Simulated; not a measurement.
# Run report: Cs₃Mn, geometry relaxation (part 1 of 2)

Cs₃Mn (Pm-3m, 4 atoms in the cell), computed with DFT PBE, scalar-relativistic, plane waves, PAW, spin-polarised.

The structure was made by swapping elements on the sites of another compound; it need not be a known phase. It belongs to a series of runs on one base structure; here: Cu3Au (L1_2) type (Pm-3m, No. 221). Figures and captions count atoms from 1; the log counts them from 0 in places.

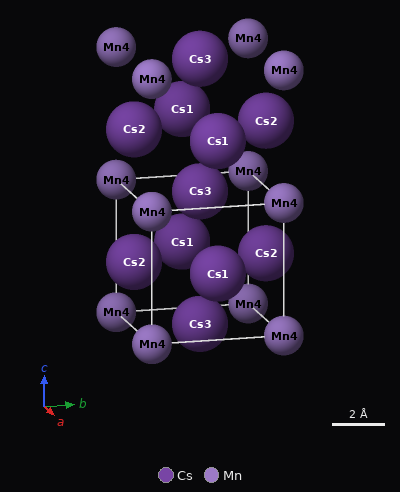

*The structure as given in the input (spheres-only view of the cell of the calculation, repeated 1 × 1 × 2, seen slightly off an axis; atoms are numbered from 1 in the order of the input).*

**Input**
```yaml
crystal:
  lattice:
    - [5.2658039289, 0.0, 0.0]
    - [0.0, 5.2658039289, 0.0]
    - [0.0, 0.0, 5.2658039289]
  atoms:
    - { symbol: Cs, position: [0.0, 0.5, 0.5] }
    - { symbol: Cs, position: [0.5, 0.0, 0.5] }
    - { symbol: Cs, position: [0.5, 0.5, 0.0] }
    - { symbol: Mn, position: [0.0, 0.0, 0.0], spin: 4.5 }
basis:
  ecutwfc: 420
kpoints:
  mp_grid: { grid: [4, 4, 4] }
hamiltonian:
  xc: pbe
scf:
  occupations: { method: gaussian, width: 0.1 }
  lower_state_search: "off"
output:
  forces: true
  stress: true
  eigenvalues: true
  populations: true
magnetization:
  spin_polarized: true
relax:
  adjacent_minimum: "off"
  f_tol: 0.04
  max_steps: 70
  cell: { stress_tol: 0.4 }
```

Machine: 1 thread of AMD EPYC (Zen 5), 64 GiB of memory available, shared host.

Run as:
```bash
dft run input.yaml --threads 1 --pin off --max-ram 2560MiB --backend cpu --events-out ev --progress --plain --runs-dir out
```

**What the program printed**
```
Engine: dft, x86_64-unknown-linux-gnu
Pseudopotentials: kind: paw
Pseudopotential: Cs, paw, valence charge 9, recommended cutoff 420 eV (normal), Cs.paw
Pseudopotential: Mn, paw, valence charge 15, recommended cutoff 420 eV (normal), Mn.paw
Functional definition: PBE
  parameter kappa = 0.804
  parameter beta = 0.06672455060314922
  exchange = pbe_x(kappa = kappa, mu = beta*pi^2/3)
  correlation = pbe_c(beta = beta)
Crystal: 4 atoms, lattice volume = 146.014 Å³
Basis set: ecut = 420 eV, 2897 PW (Γ), exchange–correlation on 72×72×72 points (8 copies of the dense FFT grid, shifted against one another)
Bands: 28, of which v1, the nominal top of the filled ones, is band 21 counted from 1 (20 counted from 0)
Symmetry: 48 space group operations
Space group: Pm-3m (ITA 221), of the structure as read, at distance tolerance 5.3e-5 Å
Magnetic group: BNS 221.92 (UNI 1594), of the structure as read, at distance tolerance 5.3e-5 Å
k-points: 10 of 64
Non-local potential: Cs, projectors of the file, l = 0: 3, l = 1: 2, l = 2: 2, l = 3: 2
Non-local potential: Mn, projectors of the file, l = 0: 3, l = 1: 2, l = 2: 3, l = 3: 1
PAW form: soft (Blöchl's): semilocal exchange-correlation on the pseudo side does not see the compensation charge
PAW one-centre angular grid: Cs, 194 points (default); XC on 64 Gauss nodes
PAW one-centre angular grid: Mn, 590 points (default); XC on 64 Gauss nodes
Initial density: superposition of atomic densities (chi_scale 0.1, normalization cell, long waves kept (reshape's long-wave potential 0.00 eV rms))
Starting moments: Σ|m| = 4.5 μB on 1 of 4 sites
Initial wavefunctions: pseudopotential atomic-orbital guess
Functional: x = pbe(κ = 0.804, μ = 0.2195149727645171), c = pbe(β = 0.06672455060314922)
iter 1 solved again at ethr=2.79e-3 eV; its pass at ethr=3.10e-3 eV (dr2=1.17e0 eV) is discarded
SCF iter   1: F=—  HF=-20906.690160 eV  |F-HF|=—  |Δ(HF+E_count)|=         —  Δρ=1.42e-2 (↑1.42e-2 ↓9.71e-3)  dr2=1.20e0  dr2_m=1.83e-2  M=4.555 μB ∫|m|=4.801 μB  β_m=0.30  ethr=2.79e-3  ⟨swp⟩=1.0  Hψ=3376  notcnv=0
preconditioner: auto → Kerker (q_TF=auto, 2.217 Å⁻¹)  [metal: Δε(μ)=0.042 eV  Ē_g=8.437 eV  σ=0.100 eV  W_gap=0.23  n_scr=26 (ndim 8)  ℏωp=16.3 eV  f_vac=0.000  D(μ)=8.85/eV (n_scr^D=80)]
spin=Collinear: Kerker preconditioning applied to the charge; magnetization (m = ρ↑ − ρ↓) channel mixes plain (no charge-response kernel on spin).
SCF iter   2: F=—  HF=-20906.625874 eV  |F-HF|=—  |Δ(HF+E_count)|=   6.43e-2  Δρ=1.85e-2 (↑5.02e-3 ↓1.85e-2)  dr2=5.19e-1  dr2_m=1.28e-1  M=3.674 μB ∫|m|=4.491 μB  β_m=0.30  ethr=2.79e-3  ⟨swp⟩=2.2  Hψ=780  notcnv=0
Mixer restart at iter 2: flushing history
spin-set hold released at iteration 2 (the charge has settled, or the pull on large starting moments outlasts its swing): the magnetisation degrees of freedom join the quasi-Newton model from the next iteration; the mixer history was flushed
SCF iter   3: F=—  HF=-20906.634036 eV  |F-HF|=—  |Δ(HF+E_count)|=   8.16e-3  Δρ=7.15e-3 (↑7.15e-3 ↓3.44e-3)  dr2=1.90e-1  dr2_m=1.47e-2  M=4.011 μB ∫|m|=4.687 μB  β_m=0.30  ethr=1.24e-3  ⟨swp⟩=2.2  Hψ=881  notcnv=0  defer=8
SCF iter   4: F=—  HF=-20906.633028 eV  |F-HF|=—  |Δ(HF+E_count)|=   1.01e-3  Δρ=8.98e-3 (↑3.53e-3 ↓8.98e-3)  dr2=1.05e-1  dr2_m=4.22e-2  M=3.663 μB ∫|m|=4.607 μB  β_m=0.23  ethr=4.52e-4  ⟨swp⟩=2.0  Hψ=748  notcnv=0  defer=8
SCF iter   5: F=—  HF=-20906.652999 eV  |F-HF|=—  |Δ(HF+E_count)|=   2.00e-2  Δρ=3.50e-3 (↑2.61e-3 ↓3.50e-3)  dr2=1.95e-2  dr2_m=1.04e-2  M=3.544 μB ∫|m|=4.706 μB  β_m=0.51  ethr=2.51e-4  ⟨swp⟩=2.0  Hψ=837  notcnv=0  defer=8
SCF iter   6: F=—  HF=-20906.669953 eV  |F-HF|=—  |Δ(HF+E_count)|=   1.70e-2  Δρ=2.82e-3 (↑4.61e-4 ↓2.82e-3)  dr2=1.19e-2  dr2_m=3.09e-3  M=3.380 μB ∫|m|=4.843 μB  β_m=0.75  ethr=4.64e-5  ⟨swp⟩=2.1  Hψ=999  notcnv=0  defer=8
SCF iter   7: F=—  HF=-20906.670031 eV  |F-HF|=—  |Δ(HF+E_count)|=   7.80e-5  Δρ=1.52e-3 (↑2.33e-4 ↓1.52e-3)  dr2=4.32e-3  dr2_m=7.82e-4  M=3.380 μB ∫|m|=4.839 μB  β_m=0.88  ethr=2.84e-5  ⟨swp⟩=1.0  Hψ=560  notcnv=0  defer=8
SCF iter   8: F=—  HF=-20906.669911 eV  |F-HF|=—  |Δ(HF+E_count)|=   1.20e-4  Δρ=1.42e-4 (↑1.42e-4 ↓1.20e-4)  dr2=1.82e-5  dr2_m=2.01e-5  M=3.368 μB ∫|m|=4.841 μB  β_m=0.94  ethr=1.03e-5  ⟨swp⟩=1.6  Hψ=613  notcnv=0  defer=8
SCF iter   9: F=—  HF=-20906.669959 eV  |F-HF|=—  |Δ(HF+E_count)|=   4.82e-5  Δρ=4.80e-5 (↑4.20e-5 ↓4.80e-5)  dr2=1.26e-6  dr2_m=2.53e-6  M=3.372 μB ∫|m|=4.839 μB  β_m=0.94  ethr=4.34e-8  ⟨swp⟩=2.0  Hψ=916  notcnv=0  defer=9
SCF iter  10: F=—  HF=-20906.669961 eV  |F-HF|=—  |Δ(HF+E_count)|=   1.76e-6  Δρ=2.76e-5 (↑2.76e-5 ↓1.76e-5)  dr2=3.12e-6  dr2_m=9.59e-8  M=3.372 μB ∫|m|=4.839 μB  β_m=0.97  ethr=2.99e-9  ⟨swp⟩=2.4  Hψ=933  notcnv=0  defer=9
SCF iter  11: F=-20906.669961 eV  HF=-20906.669961 eV  |F-HF|=2.01e-7  |Δ(HF+E_count)|=   4.16e-7  Δρ=5.81e-6 (↑5.40e-6 ↓5.81e-6)  dr2=4.97e-8  dr2_m=3.38e-8  M=3.372 μB ∫|m|=4.838 μB  ethr=2.38e-10  ⟨swp⟩=4.5  Hψ=2132  notcnv=0
SCF 1 converged in 11 iterations: F = -20906.669961 eV  dr2 = 4.97e-8
  greatest PAW one-centre occupation: 1.003 electrons in one spin orbital (limit 2), on the Mn atom at site 3 (counted from 0), in its partial waves of l = 1
relax step   1: F+E_penalty+E_count = -20906.66996136 eV  Δ(F+E_penalty+E_count) = +0.000e0 eV  max|allowed force component| = 8.554e-30 eV/Å  Δτ_max = 0.0000 Å  P = +5.526 GPa  Ω = 146.014 Å³  (11 SCF iters, dr2 threshold 1.00e-7 eV, accepted)
Crystal: 4 atoms, lattice volume = 168.426 Å³
Basis set: ecut = 420 eV, 3287 PW (Γ), exchange–correlation on 72×72×72 points (8 copies of the dense FFT grid, shifted against one another)
Initial density: handed on by an earlier stage of this run
Starting moments: Σ|m| = 4.5 μB on 1 of 4 sites; this step starts from the density that it was given
Initial wavefunctions: those handed on with the density
iter 1 solved again at ethr=4.09e-4 eV; its pass at ethr=3.10e-3 eV (dr2=1.72e-1 eV) is discarded
SCF iter   1: F=—  HF=-20907.311397 eV  |F-HF|=—  |Δ(HF+E_count)|=         —  Δρ=9.92e-3 (↑4.13e-3 ↓9.92e-3)  dr2=1.75e-1  dr2_m=6.92e-2  M=3.554 μB ∫|m|=5.135 μB  β_m=0.30  ethr=4.09e-4  ⟨swp⟩=1.0  Hψ=3567  notcnv=0
preconditioner: auto → Kerker (q_TF=auto, 2.165 Å⁻¹)  [metal: Δε(μ)=0.042 eV  Ē_g=8.461 eV  σ=0.100 eV  W_gap=0.23  n_scr=26 (ndim 8)  ℏωp=15.1 eV  f_vac=0.000  D(μ)=4.54/eV (n_scr^D=26)]
spin=Collinear: Kerker preconditioning applied to the charge; magnetization (m = ρ↑ − ρ↓) channel mixes plain (no charge-response kernel on spin).
SCF iter   2: F=—  HF=-20907.306856 eV  |F-HF|=—  |Δ(HF+E_count)|=   4.54e-3  Δρ=5.35e-3 (↑5.35e-3 ↓2.04e-3)  dr2=3.90e-2  dr2_m=1.56e-2  M=3.468 μB ∫|m|=5.018 μB  β_m=0.32  ethr=4.09e-4  ⟨swp⟩=2.5  Hψ=798  notcnv=0
preconditioner: auto → Resta (q_TF=auto, 2.165 Å⁻¹)  ε∞=4.2  [insulator: Δε(μ)=0.133 eV  Ē_g=8.477 eV  σ=0.100 eV  W_gap=0.53  n_scr=26 (ndim 8)  ℏωp=15.1 eV  f_vac=0.000  D(μ)=4.58/eV (n_scr^D=26)  ε∞_Penn≈4.2]
spin=Collinear: Resta preconditioning applied to the charge; magnetization (m = ρ↑ − ρ↓) channel mixes plain (no charge-response kernel on spin).
SCF iter   3: F=—  HF=-20907.306128 eV  |F-HF|=—  |Δ(HF+E_count)|=   7.28e-4  Δρ=4.99e-3 (↑2.25e-3 ↓4.99e-3)  dr2=4.98e-2  dr2_m=1.82e-2  M=3.564 μB ∫|m|=5.074 μB  β_m=0.28  ethr=9.29e-5  ⟨swp⟩=2.5  Hψ=1032  notcnv=0
SCF iter   4: F=—  HF=-20907.304163 eV  |F-HF|=—  |Δ(HF+E_count)|=   1.96e-3  Δρ=1.07e-3 (↑1.07e-3 ↓6.07e-4)  dr2=3.14e-3  dr2_m=5.32e-4  M=3.561 μB ∫|m|=4.999 μB  β_m=0.71  ethr=9.29e-5  ⟨swp⟩=2.0  Hψ=642  notcnv=0  defer=1
SCF iter   5: F=—  HF=-20907.304998 eV  |F-HF|=—  |Δ(HF+E_count)|=   8.35e-4  Δρ=5.42e-4 (↑2.25e-4 ↓5.42e-4)  dr2=9.73e-4  dr2_m=7.65e-5  M=3.599 μB ∫|m|=4.961 μB  β_m=0.85  ethr=7.48e-6  ⟨swp⟩=2.2  Hψ=975  notcnv=0
SCF iter   6: F=—  HF=-20907.305320 eV  |F-HF|=—  |Δ(HF+E_count)|=   3.22e-4  Δρ=2.27e-4 (↑9.16e-5 ↓2.27e-4)  dr2=1.11e-4  dr2_m=2.46e-5  M=3.631 μB ∫|m|=4.957 μB  β_m=0.93  ethr=2.32e-6  ⟨swp⟩=2.0  Hψ=660  notcnv=0
SCF iter   7: F=—  HF=-20907.305429 eV  |F-HF|=—  |Δ(HF+E_count)|=   1.09e-4  Δρ=9.01e-5 (↑7.82e-5 ↓9.01e-5)  dr2=2.55e-5  dr2_m=3.90e-6  M=3.643 μB ∫|m|=4.949 μB  β_m=0.96  ethr=2.64e-7  ⟨swp⟩=2.2  Hψ=875  notcnv=0
SCF iter   8: F=—  HF=-20907.305478 eV  |F-HF|=—  |Δ(HF+E_count)|=   4.91e-5  Δρ=4.95e-5 (↑1.41e-5 ↓4.95e-5)  dr2=5.09e-6  dr2_m=9.82e-7  M=3.652 μB ∫|m|=4.943 μB  β_m=0.98  ethr=6.08e-8  ⟨swp⟩=2.1  Hψ=1003  notcnv=0  defer=2
SCF iter   9: F=—  HF=-20907.305488 eV  |F-HF|=—  |Δ(HF+E_count)|=   9.59e-6  Δρ=1.50e-5 (↑5.21e-6 ↓1.50e-5)  dr2=5.67e-7  dr2_m=8.23e-8  M=3.658 μB ∫|m|=4.942 μB  β_m=0.93  ethr=1.21e-8  ⟨swp⟩=2.1  Hψ=942  notcnv=0  defer=2
SCF iter  10: F=-20907.305488 eV  HF=-20907.305488 eV  |F-HF|=2.75e-8  |Δ(HF+E_count)|=   2.65e-7  Δρ=6.37e-6 (↑2.23e-6 ↓6.37e-6)  dr2=9.36e-8  dr2_m=1.87e-8  M=3.658 μB ∫|m|=4.942 μB  ethr=9.52e-10  ⟨swp⟩=7.3  Hψ=2525  notcnv=0
SCF 2 converged in 10 iterations: F = -20907.305488 eV  dr2 = 9.36e-8
[... from here on the iterations of each SCF are left out, up to the last one ...]
relax step   2: F+E_penalty+E_count = -20907.30548792 eV  Δ(F+E_penalty+E_count) = -6.355e-1 eV  max|allowed force component| = 1.841e-30 eV/Å  Δτ_max = 0.0000 Å  P = +3.745 GPa  Ω = 168.426 Å³  energy of the carried Pulay correction = -8.603e-4 eV  (10 SCF iters, dr2 threshold 4.00e-7 eV, accepted)
Crystal: 4 atoms, lattice volume = 193.022 Å³
Basis set: ecut = 420 eV, 3791 PW (Γ), exchange–correlation on 72×72×72 points (8 copies of the dense FFT grid, shifted against one another)
preconditioner: auto → Kerker (q_TF=auto, 2.116 Å⁻¹)  [metal: Δε(μ)=0.090 eV  Ē_g=8.393 eV  σ=0.100 eV  W_gap=0.47  n_scr=26 (ndim 8)  ℏωp=14.1 eV  f_vac=0.000  D(μ)=4.00/eV (n_scr^D=26)]
spin=Collinear: Kerker preconditioning applied to the charge; magnetization (m = ρ↑ − ρ↓) channel mixes plain (no charge-response kernel on spin).
SCF 3 converged in 10 iterations: F = -20907.761125 eV  dr2 = 1.46e-9
relax step   3: F+E_penalty+E_count = -20907.76112498 eV  Δ(F+E_penalty+E_count) = -4.556e-1 eV  max|allowed force component| = 4.996e-30 eV/Å  Δτ_max = 0.0000 Å  P = +2.256 GPa  Ω = 193.022 Å³  energy of the carried Pulay correction = -1.675e-3 eV  (10 SCF iters, dr2 threshold 4.00e-7 eV, accepted)
Crystal: 4 atoms, lattice volume = 219.903 Å³
Basis set: ecut = 420 eV, 4337 PW (Γ), exchange–correlation on 72×72×72 points (8 copies of the dense FFT grid, shifted against one another)
preconditioner: auto → Kerker (q_TF=auto, 2.070 Å⁻¹)  [metal: Δε(μ)=0.088 eV  Ē_g=8.338 eV  σ=0.100 eV  W_gap=0.45  n_scr=26 (ndim 8)  ℏωp=13.3 eV  f_vac=0.000  D(μ)=4.59/eV (n_scr^D=26)]
spin=Collinear: Kerker preconditioning applied to the charge; magnetization (m = ρ↑ − ρ↓) channel mixes plain (no charge-response kernel on spin).
SCF 4 converged in 9 iterations: F = -20908.020898 eV  dr2 = 3.53e-8
relax step   4: F+E_penalty+E_count = -20908.02089817 eV  Δ(F+E_penalty+E_count) = -2.598e-1 eV  max|allowed force component| = 4.511e-30 eV/Å  Δτ_max = 0.0000 Å  P = +0.874 GPa  Ω = 219.903 Å³  energy of the carried Pulay correction = -2.442e-3 eV  (9 SCF iters, dr2 threshold 4.00e-7 eV, accepted)
Crystal: 4 atoms, lattice volume = 241.076 Å³
Basis set: ecut = 420 eV, 4729 PW (Γ), exchange–correlation on 72×72×72 points (8 copies of the dense FFT grid, shifted against one another)
preconditioner: auto → Kerker (q_TF=auto, 2.039 Å⁻¹)  [metal: Δε(μ)=0.056 eV  Ē_g=8.312 eV  σ=0.100 eV  W_gap=0.29  n_scr=32 (ndim 8)  ℏωp=12.7 eV  f_vac=0.000  D(μ)=5.33/eV (n_scr^D=26)]
spin=Collinear: Kerker preconditioning applied to the charge; magnetization (m = ρ↑ − ρ↓) channel mixes plain (no charge-response kernel on spin).
SCF 5 converged in 8 iterations: F = -20908.066816 eV  dr2 = 1.22e-7
relax step   5: F+E_penalty+E_count = -20908.06681633 eV  Δ(F+E_penalty+E_count) = -4.592e-2 eV  max|allowed force component| = 1.790e-30 eV/Å  Δτ_max = 0.0000 Å  P = -0.173 GPa  Ω = 241.076 Å³  energy of the carried Pulay correction = -2.974e-3 eV  (8 SCF iters, dr2 threshold 4.00e-7 eV, accepted)
Basis set: ecut = 420 eV, 4729 PW (Γ), exchange–correlation on 90×90×90 points (8 copies of the dense FFT grid, shifted against one another)
Initial wavefunctions: pseudopotential atomic-orbital guess (no wavefunctions were taken with the density)
preconditioner: auto → Kerker (q_TF=auto, 2.039 Å⁻¹)  [metal: Δε(μ)=0.041 eV  Ē_g=8.289 eV  σ=0.100 eV  W_gap=0.22  n_scr=32 (ndim 8)  ℏωp=12.7 eV  f_vac=0.000  D(μ)=5.60/eV (n_scr^D=32)]
spin=Collinear: Kerker preconditioning applied to the charge; magnetization (m = ρ↑ − ρ↓) channel mixes plain (no charge-response kernel on spin).
SCF 6 converged in 9 iterations: F = -20908.206258 eV  dr2 = 1.40e-9
relax step   6: F+E_penalty+E_count = -20908.20625766 eV  Δ(F+E_penalty+E_count) = -1.394e-1 eV  max|allowed force component| = 4.474e-30 eV/Å  Δτ_max = 0.0000 Å  P = +0.740 GPa  Ω = 241.076 Å³  stress off target by 7.40e-1 GPa  SCF on the basis re-selected at this cell (its energy is not comparable with the rows above)  (9 SCF iters)
basis re-selected at this cell: Δ(F+E_penalty+E_count) = -1.394e-1 eV, ΔP = +0.913 GPa vs the last step (what re-selecting the basis moved, of the pressure what is left beyond the Pulay correction that the steps carried, after the strain that the cell walked since its last selection, with what the two solves' SCF thresholds leave and, on support functions, any second-order correction that the steps lacked; it is no measure of the basis error at this ecutwfc). The dense FFT grid was sized anew with the basis: this SCF ran on 45×45×45 points, the steps before it on 36×36×36, so part of this shift can come from that change (see relax.cell in the input reference). This SCF's stress stands 7.40e-1 GPa from its target on what of the cell is left free (relax.cell.stress_tol is 4.00e-1 GPa) and its largest allowed force component is 4.47e-30 eV/Å (relax.f_tol is 4.00e-2 eV/Å): not within both, so this SCF does not close the relaxation
Crystal: 4 atoms, lattice volume = 257.678 Å³
Basis set: ecut = 420 eV, 5041 PW (Γ), exchange–correlation on 90×90×90 points (8 copies of the dense FFT grid, shifted against one another)
eigensolver tolerance schedule calibrated: the retry pair's looser diagonalisation under-reported the residual by θ = 0.45 (0.13/decade); ethr = c·dr2/N_el runs at the constant in force after the calibration composes with the one it found (an armed cap, an earlier calibration), c = 5.6e-2
preconditioner: auto → Kerker (q_TF=auto, 2.016 Å⁻¹)  [metal: Δε(μ)=0.032 eV  Ē_g=8.338 eV  σ=0.100 eV  W_gap=0.18  n_scr=32 (ndim 8)  ℏωp=12.2 eV  f_vac=0.000  D(μ)=5.98/eV (n_scr^D=32)]
spin=Collinear: Kerker preconditioning applied to the charge; magnetization (m = ρ↑ − ρ↓) channel mixes plain (no charge-response kernel on spin).
SCF 7 converged in 8 iterations: F = -20908.264907 eV  dr2 = 6.77e-8
relax step   7: F+E_penalty+E_count = -20908.26490666 eV  Δ(F+E_penalty+E_count) = -5.865e-2 eV  max|allowed force component| = 1.737e-29 eV/Å  Δτ_max = 0.0000 Å  P = +0.421 GPa  Ω = 257.678 Å³  energy of the carried Pulay correction = -7.295e-4 eV  (8 SCF iters, dr2 threshold 4.00e-7 eV, accepted)
Crystal: 4 atoms, lattice volume = 290.952 Å³
Basis set: ecut = 420 eV, 5695 PW (Γ), exchange–correlation on 90×90×90 points (8 copies of the dense FFT grid, shifted against one another)
preconditioner: auto → Kerker (q_TF=auto, 1.976 Å⁻¹)  [metal: Δε(μ)=0.019 eV  Ē_g=8.344 eV  σ=0.100 eV  W_gap=0.11  n_scr=32 (ndim 8)  ℏωp=11.5 eV  f_vac=0.000  D(μ)=7.01/eV (n_scr^D=32)]
spin=Collinear: Kerker preconditioning applied to the charge; magnetization (m = ρ↑ − ρ↓) channel mixes plain (no charge-response kernel on spin).
SCF 8 converged in 10 iterations: F = -20908.301052 eV  dr2 = 1.65e-7
relax step   8: F+E_penalty+E_count = -20908.30105216 eV  Δ(F+E_penalty+E_count) = -3.615e-2 eV  max|allowed force component| = 2.358e-30 eV/Å  Δτ_max = 0.0000 Å  P = -0.019 GPa  Ω = 290.952 Å³  energy of the carried Pulay correction = -3.029e-3 eV  (10 SCF iters, dr2 threshold 4.00e-7 eV, accepted)
iter 1 solved again at ethr=3.96e-6 eV; its pass at ethr=3.10e-3 eV (dr2=1.66e-3 eV) is discarded
```

Cost: the PBE cell relaxation behind this (4 atoms in its input) took 26 s of wall time on one thread of AMD EPYC 9R45 (Zen 5). The machine was shared, so the time is rough. The program was a development build.
